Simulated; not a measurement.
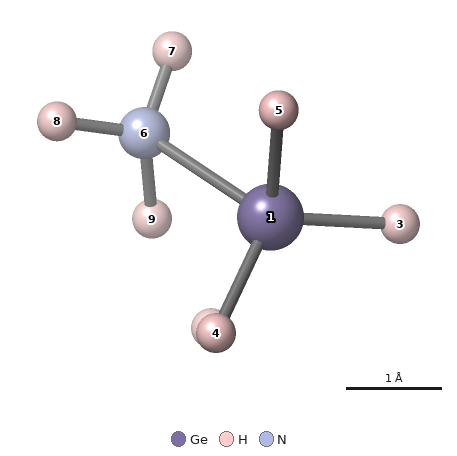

Fig. 1: The input geometry (ball-and-stick view, seen at a tilt; atoms are numbered from 1 in the order of the input). Sticks mark near contacts.

## GeNH$_{7}$: molecular dynamics (part 1 of 4)

The run: molecular dynamics of GeNH$_{7}$. Method and program: RHF/def2-SVP.

It belongs to a series of runs on one base structure; here: dynamics from the highest image of the converged band. Figures and captions count atoms from 1; the log counts them from 0 in places.

**Input file**
```yaml
crystal:
  periodic: [false, false, false]
  atoms:
    - { symbol: Ge, position_ang: [-0.308482, 0.085605, -0.21366] }
    - { symbol: H, position_ang: [0.012146, 0.592697, 2.024726] }
    - { symbol: H, position_ang: [0.829123, -0.879341, 0.059233] }
    - { symbol: H, position_ang: [-0.025132, 1.565635, -0.382766] }
    - { symbol: H, position_ang: [-0.989683, -0.390955, -1.532019] }
    - { symbol: "N", position_ang: [-1.848593, -0.240356, 0.974038] }
    - { symbol: H, position_ang: [-2.137203, -1.202823, 1.069747] }
    - { symbol: H, position_ang: [-2.659067, 0.338304, 0.809529] }
    - { symbol: H, position_ang: [-1.193708, 0.131232, 1.798473] }
basis:
  gaussian: { orbitals: def2-SVP }
hamiltonian:
  xc: hf
md:
  timestep: 0.5
  n_steps: 200
  ensemble: nve
  temperature: 300.0
  initial_velocities: maxwell_boltzmann
  seed: 10455
```

Hardware: 1 thread of Arm Neoverse V2, 24 GiB of memory available, shared host.

Run as:
```bash
dft run input.yaml --threads 1 --pin off --max-ram 2048MiB --backend cpu --events-out ev --progress --plain --runs-dir out
```

**What the program printed**
```
Engine: dft, aarch64-unknown-linux-gnu
Functional definition: HF
  exchange = exact_x
  correlation = 0
884 factors; integrals over basis functions are off by at most 4.3e-4 eV
mean field evaluation 1: about -58052.8909 eV, gradient 2.3e1 eV
mean field evaluation 2: about -58052.9257 eV, gradient 2.3e1 eV
mean field evaluation 4: about -58054.3626 eV, gradient 2.7e0 eV
mean field evaluation 8: about -58054.3864 eV, gradient 8.4e-2 eV
mean field -58054.38642742 eV, -2133.4593505314 hartree, gradient 1.3e-5 eV, S^2 0.000000; 0 other end points of the search recorded, 0 dependent functions left out
the calculation of the forces begins
reference -58054.38642742 eV, -2133.4593505314 hartree; 23, 23 occupied and 58, 58 virtual orbitals, 884 factors
md step     0: t =     0.00 fs  T =   300.0 K  F+E_penalty+E_count = -58054.38642742 eV  E_kin = 0.271446 eV  conserved = -58054.11498143 eV  (31 SCF iters)
these checks for a lower state are left out or cut short: starts, cluster_reference, orbital_swaps, neighbouring_geometries, increment
884 factors; integrals over basis functions are off by at most 4.2e-4 eV
mean field evaluation 16: about -58054.3798 eV, gradient 1.4e-4 eV
mean field -58054.37981191 eV, -2133.4591074157 hartree, gradient 6.9e-6 eV, S^2 0.000000; 0 other end points of the search recorded, 0 dependent functions left out
the calculation of the forces begins
reference -58054.37981191 eV, -2133.4591074157 hartree; 23, 23 occupied and 58, 58 virtual orbitals, 884 factors
md step     1: t =     0.50 fs  T =   292.8 K  F+E_penalty+E_count = -58054.37981191 eV  E_kin = 0.264926 eV  conserved = -58054.11488589 eV  (32 SCF iters)
[... from here on the SCF iterations and repeated set-up lines of each step are left out, up to the last step ...]
md step     2: t =     1.00 fs  T =   272.8 K  F+E_penalty+E_count = -58054.36146914 eV  E_kin = 0.246790 eV  conserved = -58054.11467895 eV  (32 SCF iters)
md step     3: t =     1.50 fs  T =   243.3 K  F+E_penalty+E_count = -58054.33458067 eV  E_kin = 0.220172 eV  conserved = -58054.11440826 eV  (31 SCF iters)
md step     4: t =     2.00 fs  T =   209.1 K  F+E_penalty+E_count = -58054.30335833 eV  E_kin = 0.189227 eV  conserved = -58054.11413152 eV  (31 SCF iters)
md step     5: t =     2.50 fs  T =   174.9 K  F+E_penalty+E_count = -58054.27214079 eV  E_kin = 0.158245 eV  conserved = -58054.11389579 eV  (31 SCF iters)
md step     6: t =     3.00 fs  T =   144.7 K  F+E_penalty+E_count = -58054.24464942 eV  E_kin = 0.130925 eV  conserved = -58054.11372405 eV  (26 SCF iters)
md step     7: t =     3.50 fs  T =   121.6 K  F+E_penalty+E_count = -58054.22361096 eV  E_kin = 0.109995 eV  conserved = -58054.11361602 eV  (26 SCF iters)
md step     8: t =     4.00 fs  T =   107.4 K  F+E_penalty+E_count = -58054.21074340 eV  E_kin = 0.097184 eV  conserved = -58054.11355919 eV  (26 SCF iters)
md step     9: t =     4.50 fs  T =   103.2 K  F+E_penalty+E_count = -58054.20694267 eV  E_kin = 0.093403 eV  conserved = -58054.11354010 eV  (26 SCF iters)
md step    10: t =     5.00 fs  T =   109.4 K  F+E_penalty+E_count = -58054.21249497 eV  E_kin = 0.098946 eV  conserved = -58054.11354925 eV  (26 SCF iters)
md step    11: t =     5.50 fs  T =   125.6 K  F+E_penalty+E_count = -58054.22723289 eV  E_kin = 0.113653 eV  conserved = -58054.11357958 eV  (26 SCF iters)
md step    12: t =     6.00 fs  T =   151.4 K  F+E_penalty+E_count = -58054.25065318 eV  E_kin = 0.137031 eV  conserved = -58054.11362232 eV  (26 SCF iters)
md step    13: t =     6.50 fs  T =   186.1 K  F+E_penalty+E_count = -58054.28206103 eV  E_kin = 0.168398 eV  conserved = -58054.11366332 eV  (25 SCF iters)
md step    14: t =     7.00 fs  T =   228.9 K  F+E_penalty+E_count = -58054.32080010 eV  E_kin = 0.207118 eV  conserved = -58054.11368234 eV  (31 SCF iters)
md step    15: t =     7.50 fs  T =   279.5 K  F+E_penalty+E_count = -58054.36658902 eV  E_kin = 0.252933 eV  conserved = -58054.11365613 eV  (31 SCF iters)
md step    16: t =     8.00 fs  T =   338.6 K  F+E_penalty+E_count = -58054.41992025 eV  E_kin = 0.306350 eV  conserved = -58054.11357016 eV  (30 SCF iters)
md step    17: t =     8.50 fs  T =   407.7 K  F+E_penalty+E_count = -58054.48234835 eV  E_kin = 0.368903 eV  conserved = -58054.11344562 eV  (30 SCF iters)
md step    18: t =     9.00 fs  T =   489.5 K  F+E_penalty+E_count = -58054.55626334 eV  E_kin = 0.442869 eV  conserved = -58054.11339429 eV  (31 SCF iters)
md step    19: t =     9.50 fs  T =   585.4 K  F+E_penalty+E_count = -58054.64337447 eV  E_kin = 0.529677 eV  conserved = -58054.11369749 eV  (31 SCF iters)
md step    20: t =    10.00 fs  T =   691.9 K  F+E_penalty+E_count = -58054.74085013 eV  E_kin = 0.626002 eV  conserved = -58054.11484823 eV  (31 SCF iters)
md step    21: t =    10.50 fs  T =   793.0 K  F+E_penalty+E_count = -58054.83486412 eV  E_kin = 0.717560 eV  conserved = -58054.11730371 eV  (34 SCF iters)
md step    22: t =    11.00 fs  T =   857.1 K  F+E_penalty+E_count = -58054.89596065 eV  E_kin = 0.775525 eV  conserved = -58054.12043560 eV  (31 SCF iters)
md step    23: t =    11.50 fs  T =   852.2 K  F+E_penalty+E_count = -58054.89188904 eV  E_kin = 0.771054 eV  conserved = -58054.12083542 eV  (31 SCF iters)
md step    24: t =    12.00 fs  T =   798.9 K  F+E_penalty+E_count = -58054.83728526 eV  E_kin = 0.722895 eV  conserved = -58054.11438991 eV  (31 SCF iters)
md step    25: t =    12.50 fs  T =   807.5 K  F+E_penalty+E_count = -58054.83779705 eV  E_kin = 0.730629 eV  conserved = -58054.10716764 eV  (32 SCF iters)
md step    26: t =    13.00 fs  T =   974.4 K  F+E_penalty+E_count = -58054.99324592 eV  E_kin = 0.881641 eV  conserved = -58054.11160517 eV  (32 SCF iters)
md step    27: t =    13.50 fs  T =  1238.0 K  F+E_penalty+E_count = -58055.24122292 eV  E_kin = 1.120139 eV  conserved = -58054.12108422 eV  (31 SCF iters)
md step    28: t =    14.00 fs  T =  1454.5 K  F+E_penalty+E_count = -58055.44000335 eV  E_kin = 1.316079 eV  conserved = -58054.12392426 eV  (31 SCF iters)
md step    29: t =    14.50 fs  T =  1558.4 K  F+E_penalty+E_count = -58055.53127646 eV  E_kin = 1.410081 eV  conserved = -58054.12119548 eV  (31 SCF iters)
md step    30: t =    15.00 fs  T =  1575.8 K  F+E_penalty+E_count = -58055.54323307 eV  E_kin = 1.425851 eV  conserved = -58054.11738182 eV  (31 SCF iters)
md step    31: t =    15.50 fs  T =  1563.2 K  F+E_penalty+E_count = -58055.52887566 eV  E_kin = 1.414428 eV  conserved = -58054.11444808 eV  (32 SCF iters)
md step    32: t =    16.00 fs  T =  1569.1 K  F+E_penalty+E_count = -58055.53243241 eV  E_kin = 1.419791 eV  conserved = -58054.11264180 eV  (32 SCF iters)
md step    33: t =    16.50 fs  T =  1624.9 K  F+E_penalty+E_count = -58055.58210929 eV  E_kin = 1.470281 eV  conserved = -58054.11182796 eV  (32 SCF iters)
md step    34: t =    17.00 fs  T =  1744.5 K  F+E_penalty+E_count = -58055.69052769 eV  E_kin = 1.578478 eV  conserved = -58054.11204990 eV  (31 SCF iters)
md step    35: t =    17.50 fs  T =  1923.0 K  F+E_penalty+E_count = -58055.85360945 eV  E_kin = 1.739947 eV  conserved = -58054.11366268 eV  (31 SCF iters)
md step    36: t =    18.00 fs  T =  2131.3 K  F+E_penalty+E_count = -58056.04561647 eV  E_kin = 1.928429 eV  conserved = -58054.11718731 eV  (31 SCF iters)
md step    37: t =    18.50 fs  T =  2310.8 K  F+E_penalty+E_count = -58056.21333536 eV  E_kin = 2.090842 eV  conserved = -58054.12249344 eV  (31 SCF iters)
md step    38: t =    19.00 fs  T =  2383.8 K  F+E_penalty+E_count = -58056.28343990 eV  E_kin = 2.156868 eV  conserved = -58054.12657162 eV  (30 SCF iters)
md step    39: t =    19.50 fs  T =  2312.8 K  F+E_penalty+E_count = -58056.21473738 eV  E_kin = 2.092656 eV  conserved = -58054.12208138 eV  (30 SCF iters)
md step    40: t =    20.00 fs  T =  2198.2 K  F+E_penalty+E_count = -58056.09764304 eV  E_kin = 1.989007 eV  conserved = -58054.10863576 eV  (31 SCF iters)
md step    41: t =    20.50 fs  T =  2232.7 K  F+E_penalty+E_count = -58056.12714318 eV  E_kin = 2.020179 eV  conserved = -58054.10696391 eV  (32 SCF iters)
md step    42: t =    21.00 fs  T =  2436.9 K  F+E_penalty+E_count = -58056.32534164 eV  E_kin = 2.204918 eV  conserved = -58054.12042405 eV  (31 SCF iters)
md step    43: t =    21.50 fs  T =  2623.4 K  F+E_penalty+E_count = -58056.50089362 eV  E_kin = 2.373744 eV  conserved = -58054.12714952 eV  (33 SCF iters)
md step    44: t =    22.00 fs  T =  2662.5 K  F+E_penalty+E_count = -58056.53306114 eV  E_kin = 2.409068 eV  conserved = -58054.12399323 eV  (30 SCF iters)
md step    45: t =    22.50 fs  T =  2574.0 K  F+E_penalty+E_count = -58056.44744496 eV  E_kin = 2.329030 eV  conserved = -58054.11841486 eV  (30 SCF iters)
md step    46: t =    23.00 fs  T =  2438.3 K  F+E_penalty+E_count = -58056.32038436 eV  E_kin = 2.206188 eV  conserved = -58054.11419668 eV  (30 SCF iters)
md step    47: t =    23.50 fs  T =  2325.3 K  F+E_penalty+E_count = -58056.21582745 eV  E_kin = 2.103979 eV  conserved = -58054.11184800 eV  (31 SCF iters)
md step    48: t =    24.00 fs  T =  2277.1 K  F+E_penalty+E_count = -58056.17139912 eV  E_kin = 2.060401 eV  conserved = -58054.11099858 eV  (25 SCF iters)
md step    49: t =    24.50 fs  T =  2309.2 K  F+E_penalty+E_count = -58056.20092960 eV  E_kin = 2.089447 eV  conserved = -58054.11148265 eV  (25 SCF iters)
md step    50: t =    25.00 fs  T =  2412.5 K  F+E_penalty+E_count = -58056.29639894 eV  E_kin = 2.182899 eV  conserved = -58054.11349947 eV  (31 SCF iters)
md step    51: t =    25.50 fs  T =  2550.9 K  F+E_penalty+E_count = -58056.42554933 eV  E_kin = 2.308119 eV  conserved = -58054.11743067 eV  (21 SCF iters)
md step    52: t =    26.00 fs  T =  2658.9 K  F+E_penalty+E_count = -58056.52873000 eV  E_kin = 2.405852 eV  conserved = -58054.12287762 eV  (22 SCF iters)
md step    53: t =    26.50 fs  T =  2657.8 K  F+E_penalty+E_count = -58056.53110567 eV  E_kin = 2.404843 eV  conserved = -58054.12626259 eV  (21 SCF iters)
md step    54: t =    27.00 fs  T =  2523.0 K  F+E_penalty+E_count = -58056.40298396 eV  E_kin = 2.282860 eV  conserved = -58054.12012368 eV  (21 SCF iters)
md step    55: t =    27.50 fs  T =  2376.3 K  F+E_penalty+E_count = -58056.25682458 eV  E_kin = 2.150134 eV  conserved = -58054.10669090 eV  (22 SCF iters)
md step    56: t =    28.00 fs  T =  2405.3 K  F+E_penalty+E_count = -58056.28405365 eV  E_kin = 2.176352 eV  conserved = -58054.10770184 eV  (23 SCF iters)
md step    57: t =    28.50 fs  T =  2596.3 K  F+E_penalty+E_count = -58056.47070589 eV  E_kin = 2.349177 eV  conserved = -58054.12152885 eV  (22 SCF iters)
md step    58: t =    29.00 fs  T =  2752.2 K  F+E_penalty+E_count = -58056.61715164 eV  E_kin = 2.490204 eV  conserved = -58054.12694813 eV  (21 SCF iters)
md step    59: t =    29.50 fs  T =  2759.1 K  F+E_penalty+E_count = -58056.61990497 eV  E_kin = 2.496532 eV  conserved = -58054.12337274 eV  (21 SCF iters)
md step    60: t =    30.00 fs  T =  2646.3 K  F+E_penalty+E_count = -58056.51253626 eV  E_kin = 2.394430 eV  conserved = -58054.11810589 eV  (21 SCF iters)
md step    61: t =    30.50 fs  T =  2491.0 K  F+E_penalty+E_count = -58056.36816980 eV  E_kin = 2.253867 eV  conserved = -58054.11430313 eV  (22 SCF iters)
md step    62: t =    31.00 fs  T =  2357.1 K  F+E_penalty+E_count = -58056.24498791 eV  E_kin = 2.132775 eV  conserved = -58054.11221301 eV  (22 SCF iters)
md step    63: t =    31.50 fs  T =  2282.3 K  F+E_penalty+E_count = -58056.17659067 eV  E_kin = 2.065114 eV  conserved = -58054.11147658 eV  (23 SCF iters)
md step    64: t =    32.00 fs  T =  2280.0 K  F+E_penalty+E_count = -58056.17499252 eV  E_kin = 2.063000 eV  conserved = -58054.11199238 eV  (23 SCF iters)
md step    65: t =    32.50 fs  T =  2340.3 K  F+E_penalty+E_count = -58056.23161768 eV  E_kin = 2.117562 eV  conserved = -58054.11405568 eV  (22 SCF iters)
md step    66: t =    33.00 fs  T =  2426.5 K  F+E_penalty+E_count = -58056.31361774 eV  E_kin = 2.195537 eV  conserved = -58054.11808055 eV  (30 SCF iters)
md step    67: t =    33.50 fs  T =  2472.5 K  F+E_penalty+E_count = -58056.36062224 eV  E_kin = 2.237177 eV  conserved = -58054.12344477 eV  (30 SCF iters)
md step    68: t =    34.00 fs  T =  2403.7 K  F+E_penalty+E_count = -58056.30084188 eV  E_kin = 2.174917 eV  conserved = -58054.12592459 eV  (30 SCF iters)
md step    69: t =    34.50 fs  T =  2212.5 K  F+E_penalty+E_count = -58056.11998308 eV  E_kin = 2.001901 eV  conserved = -58054.11808164 eV  (30 SCF iters)
md step    70: t =    35.00 fs  T =  2042.4 K  F+E_penalty+E_count = -58055.95314163 eV  E_kin = 1.847980 eV  conserved = -58054.10516189 eV  (32 SCF iters)
md step    71: t =    35.50 fs  T =  2069.7 K  F+E_penalty+E_count = -58055.98166976 eV  E_kin = 1.872724 eV  conserved = -58054.10894584 eV  (26 SCF iters)
md step    72: t =    36.00 fs  T =  2245.8 K  F+E_penalty+E_count = -58056.15448298 eV  E_kin = 2.032086 eV  conserved = -58054.12239688 eV  (29 SCF iters)
md step    73: t =    36.50 fs  T =  2373.5 K  F+E_penalty+E_count = -58056.27355121 eV  E_kin = 2.147605 eV  conserved = -58054.12594639 eV  (22 SCF iters)
md step    74: t =    37.00 fs  T =  2365.0 K  F+E_penalty+E_count = -58056.26149016 eV  E_kin = 2.139891 eV  conserved = -58054.12159908 eV  (21 SCF iters)
md step    75: t =    37.50 fs  T =  2264.5 K  F+E_penalty+E_count = -58056.16537019 eV  E_kin = 2.048929 eV  conserved = -58054.11644124 eV  (22 SCF iters)
md step    76: t =    38.00 fs  T =  2149.5 K  F+E_penalty+E_count = -58056.05800446 eV  E_kin = 1.944936 eV  conserved = -58054.11306843 eV  (22 SCF iters)
md step    77: t =    38.50 fs  T =  2077.6 K  F+E_penalty+E_count = -58055.99132357 eV  E_kin = 1.879835 eV  conserved = -58054.11148814 eV  (22 SCF iters)
md step    78: t =    39.00 fs  T =  2077.4 K  F+E_penalty+E_count = -58055.99092206 eV  E_kin = 1.879666 eV  conserved = -58054.11125583 eV  (23 SCF iters)
md step    79: t =    39.50 fs  T =  2153.4 K  F+E_penalty+E_count = -58056.06072585 eV  E_kin = 1.948484 eV  conserved = -58054.11224229 eV  (23 SCF iters)
md step    80: t =    40.00 fs  T =  2287.6 K  F+E_penalty+E_count = -58056.18463741 eV  E_kin = 2.069894 eV  conserved = -58054.11474341 eV  (22 SCF iters)
md step    81: t =    40.50 fs  T =  2435.8 K  F+E_penalty+E_count = -58056.32311196 eV  E_kin = 2.203986 eV  conserved = -58054.11912552 eV  (22 SCF iters)
md step    82: t =    41.00 fs  T =  2527.2 K  F+E_penalty+E_count = -58056.41110852 eV  E_kin = 2.286650 eV  conserved = -58054.12445868 eV  (21 SCF iters)
md step    83: t =    41.50 fs  T =  2490.5 K  F+E_penalty+E_count = -58056.37928341 eV  E_kin = 2.253436 eV  conserved = -58054.12584781 eV  (21 SCF iters)
md step    84: t =    42.00 fs  T =  2337.3 K  F+E_penalty+E_count = -58056.23111249 eV  E_kin = 2.114793 eV  conserved = -58054.11631900 eV  (21 SCF iters)
md step    85: t =    42.50 fs  T =  2230.4 K  F+E_penalty+E_count = -58056.12275071 eV  E_kin = 2.018073 eV  conserved = -58054.10467777 eV  (23 SCF iters)
md step    86: t =    43.00 fs  T =  2325.0 K  F+E_penalty+E_count = -58056.21516299 eV  E_kin = 2.103730 eV  conserved = -58054.11143315 eV  (23 SCF iters)
md step    87: t =    43.50 fs  T =  2533.4 K  F+E_penalty+E_count = -58056.41655365 eV  E_kin = 2.292262 eV  conserved = -58054.12429182 eV  (22 SCF iters)
md step    88: t =    44.00 fs  T =  2659.7 K  F+E_penalty+E_count = -58056.53274141 eV  E_kin = 2.406512 eV  conserved = -58054.12622953 eV  (21 SCF iters)
md step    89: t =    44.50 fs  T =  2639.4 K  F+E_penalty+E_count = -58056.50949961 eV  E_kin = 2.388181 eV  conserved = -58054.12131824 eV  (21 SCF iters)
md step    90: t =    45.00 fs  T =  2529.3 K  F+E_penalty+E_count = -58056.40469061 eV  E_kin = 2.288553 eV  conserved = -58054.11613746 eV  (22 SCF iters)
md step    91: t =    45.50 fs  T =  2409.5 K  F+E_penalty+E_count = -58056.29294272 eV  E_kin = 2.180140 eV  conserved = -58054.11280286 eV  (22 SCF iters)
md step    92: t =    46.00 fs  T =  2337.2 K  F+E_penalty+E_count = -58056.22600934 eV  E_kin = 2.114734 eV  conserved = -58054.11127556 eV  (31 SCF iters)
md step    93: t =    46.50 fs  T =  2340.1 K  F+E_penalty+E_count = -58056.22856707 eV  E_kin = 2.117364 eV  conserved = -58054.11120316 eV  (31 SCF iters)
md step    94: t =    47.00 fs  T =  2419.6 K  F+E_penalty+E_count = -58056.30181903 eV  E_kin = 2.189310 eV  conserved = -58054.11250882 eV  (31 SCF iters)
md step    95: t =    47.50 fs  T =  2552.0 K  F+E_penalty+E_count = -58056.42453252 eV  E_kin = 2.309077 eV  conserved = -58054.11545568 eV  (31 SCF iters)
md step    96: t =    48.00 fs  T =  2685.8 K  F+E_penalty+E_count = -58056.55038271 eV  E_kin = 2.430136 eV  conserved = -58054.12024666 eV  (31 SCF iters)
md step    97: t =    48.50 fs  T =  2744.7 K  F+E_penalty+E_count = -58056.60893161 eV  E_kin = 2.483446 eV  conserved = -58054.12548567 eV  (32 SCF iters)
md step    98: t =    49.00 fs  T =  2662.1 K  F+E_penalty+E_count = -58056.53425980 eV  E_kin = 2.408711 eV  conserved = -58054.12554900 eV  (31 SCF iters)
md step    99: t =    49.50 fs  T =  2471.4 K  F+E_penalty+E_count = -58056.35054361 eV  E_kin = 2.236180 eV  conserved = -58054.11436355 eV  (31 SCF iters)
md step   100: t =    50.00 fs  T =  2353.5 K  F+E_penalty+E_count = -58056.23393445 eV  E_kin = 2.129535 eV  conserved = -58054.10439940 eV  (32 SCF iters)
md step   101: t =    50.50 fs  T =  2439.5 K  F+E_penalty+E_count = -58056.32084823 eV  E_kin = 2.207285 eV  conserved = -58054.11356353 eV  (32 SCF iters)
md step   102: t =    51.00 fs  T =  2609.2 K  F+E_penalty+E_count = -58056.48609414 eV  E_kin = 2.360823 eV  conserved = -58054.12527084 eV  (31 SCF iters)
md step   103: t =    51.50 fs  T =  2676.4 K  F+E_penalty+E_count = -58056.54743818 eV  E_kin = 2.421680 eV  conserved = -58054.12575786 eV  (30 SCF iters)
md step   104: t =    52.00 fs  T =  2598.8 K  F+E_penalty+E_count = -58056.47211879 eV  E_kin = 2.351476 eV  conserved = -58054.12064308 eV  (31 SCF iters)
md step   105: t =    52.50 fs  T =  2439.6 K  F+E_penalty+E_count = -58056.32318015 eV  E_kin = 2.207395 eV  conserved = -58054.11578503 eV  (31 SCF iters)
```

Time and hardware: the run behind this (9 atoms in its input) needed 3.3 min of wall time on one thread of Arm Neoverse V2. The machine was shared, so the time is rough. The program was a development build.
